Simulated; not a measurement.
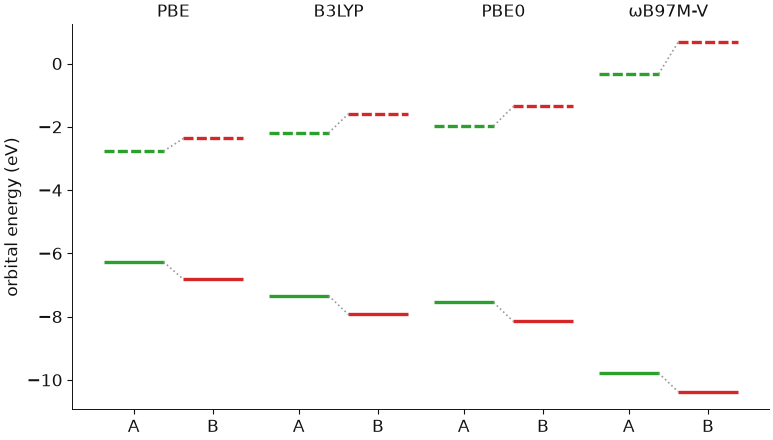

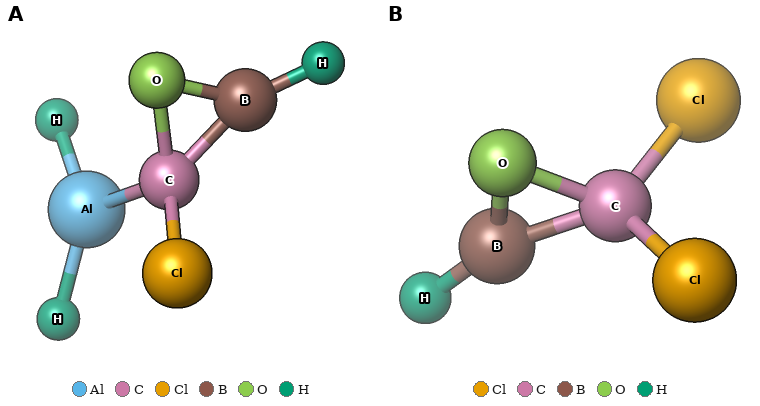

One change: A, CH₃AlBClO (SMILES [AlH2][C@@]1(Cl)BO1), becomes B, CHBCl₂O (SMILES ClC1(Cl)BO1). AlH₂ on C is replaced by Cl. HOMO (solid) and LUMO (dashed) computed in def2-TZVPP at PBE0-D4/def2-TZVP geometries, both minima by their frequencies, gas phase. Empty levels above zero depend strongly on the basis.

What does the change do to HOMO and LUMO?

Answer. PBE: the HOMO falls by 0.55 eV, the LUMO rises by 0.40 eV, and the separation goes from 3.50 to 4.45 eV. B3LYP: the HOMO falls by 0.60 eV, the LUMO rises by 0.61 eV, and the separation goes from 5.14 to 6.34 eV. PBE0: the HOMO falls by 0.60 eV, the LUMO rises by 0.61 eV, and the separation goes from 5.58 to 6.80 eV. ωB97M-V: the HOMO falls by 0.60 eV, the LUMO rises by 1.02 eV, and the separation goes from 9.45 to 11.07 eV.

Do the functionals agree on the effect?

Answer. They agree on the direction for both levels; the HOMO shift lies between −0.60 and −0.55 eV and the LUMO shift between 0.40 and 1.02 eV, while the separations themselves differ by up to 6.6 eV between functionals.
